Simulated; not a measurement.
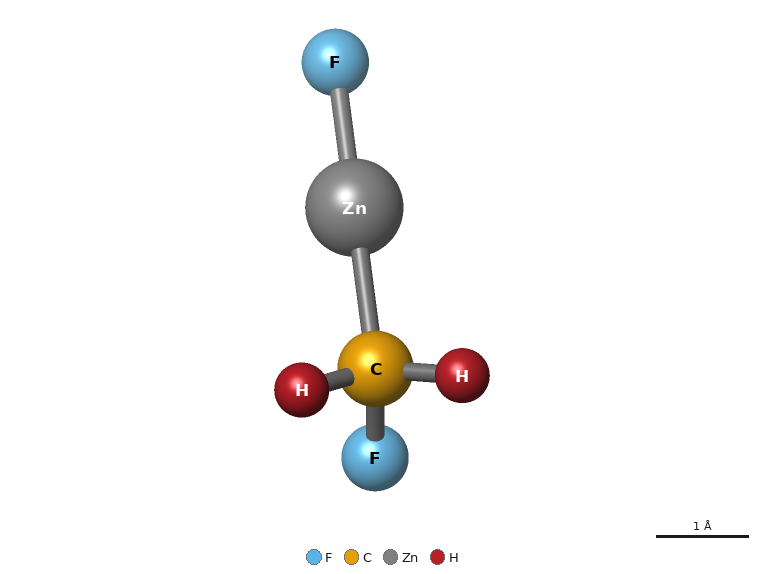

The picture shows the input geometry.

The calculation was set up as follows.

```yaml
crystal:
  periodic: [false, false, false]
  atoms:
    - {symbol: F, position_ang: [-1.451421, 0.843575, 0.410410]}
    - {symbol: C, position_ang: [-0.096243, 0.697824, 0.132892]}
    - {symbol: Zn, position_ang: [0.306493, -1.162727, -0.260833]}
    - {symbol: F, position_ang: [0.668119, -2.838324, -0.615219]}
    - {symbol: H, position_ang: [0.147732, 1.344732, -0.714430]}
    - {symbol: H, position_ang: [0.467419, 1.050920, 1.000980]}
basis:
  gaussian: {orbitals: def2-SVP}
magnetization: {spin_polarized: true, initial_magnetization: 0}
hamiltonian: {xc: {name: r2SCAN}}
md: {timestep: 0.5 fs, n_steps: 50, ensemble: nvt_langevin, temperature: 700, initial_velocities: maxwell_boltzmann, friction: 0.01, seed: 22}
```

It was started with:

```sh
dft run in.yaml --threads 2 --pin off --events-out ev --progress --plain --max-ram 4352MiB
```

Result (its end):

```
mean field -54907.64107328 eV, -2017.8185917071 hartree, gradient 1.4e-5 eV, S^2 0.000000; 0 other end points of the search recorded, 0 dependent functions left out
the calculation of the forces begins
reference -54907.64109470 eV, -2017.8185924943 hartree; 28, 28 occupied and 55, 55 virtual orbitals, 928 factors
md step    48: t =    24.00 fs  T =   458.9 K  F+E_penalty+E_count = -54907.64107328 eV  E_kin = 0.355898 eV  (34 SCF iters)
these checks for a lower state are left out or cut short: starts, cluster_reference, orbital_swaps, neighbouring_geometries, increment
928 factors; their error is unknown
mean field -54907.63261353 eV, -2017.8182808171 hartree, gradient 1.5e-5 eV, S^2 0.000000; 0 other end points of the search recorded, 0 dependent functions left out
the calculation of the forces begins
reference -54907.63263490 eV, -2017.8182816023 hartree; 28, 28 occupied and 55, 55 virtual orbitals, 928 factors
md step    49: t =    24.50 fs  T =   458.3 K  F+E_penalty+E_count = -54907.63261353 eV  E_kin = 0.355472 eV  (34 SCF iters)
these checks for a lower state are left out or cut short: starts, cluster_reference, orbital_swaps, neighbouring_geometries, increment
928 factors; their error is unknown
mean field -54907.62974076 eV, -2017.8181752449 hartree, gradient 1.5e-5 eV, S^2 0.000000; 0 other end points of the search recorded, 0 dependent functions left out
the calculation of the forces begins
reference -54907.62976207 eV, -2017.8181760279 hartree; 28, 28 occupied and 55, 55 virtual orbitals, 928 factors
928 factors; their error is unknown
mean field -54907.62974076 eV, -2017.8181752449 hartree, gradient 1.5e-5 eV, S^2 0.000000; 1 other end points of the search recorded, 0 dependent functions left out
the calculation of the forces begins
reference -54907.62976207 eV, -2017.8181760279 hartree; 28, 28 occupied and 55, 55 virtual orbitals, 928 factors
md step    50: t =    25.00 fs  T =   487.3 K  F+E_penalty+E_count = -54907.62974076 eV  E_kin = 0.377933 eV  (30 SCF iters)
Total energy: -54907.62976207 eV, -2017.8181760279 hartree
Atom 0 at    -1.466082     1.115476     0.446960 Å, force     0.354721    -0.710782    -0.250033 eV/Å
Atom 1 at    -0.185256     0.667927     0.145200 Å, force     1.321093     0.546471     1.569231 eV/Å
Atom 2 at     0.307145    -1.213273    -0.256320 Å, force    -0.830981     0.698938     0.205971 eV/Å
Atom 3 at     0.752658    -2.855433    -0.553416 Å, force     0.183043    -0.262556    -0.070540 eV/Å
Atom 4 at     0.206273     1.294399    -0.676660 Å, force    -0.013697     0.039035    -0.040861 eV/Å
Atom 5 at     0.493375     0.920388     1.075998 Å, force    -1.014179    -0.311106    -1.413768 eV/Å
Dipole moment:     0.246794     0.326878    -0.009405 e Å
```

The run converged.

The calculation behind this (6 atoms in its input) took 3.7 min of wall time on 2 threads of Arm Neoverse V1. The host was shared, so the time is rough. The program was a development build.
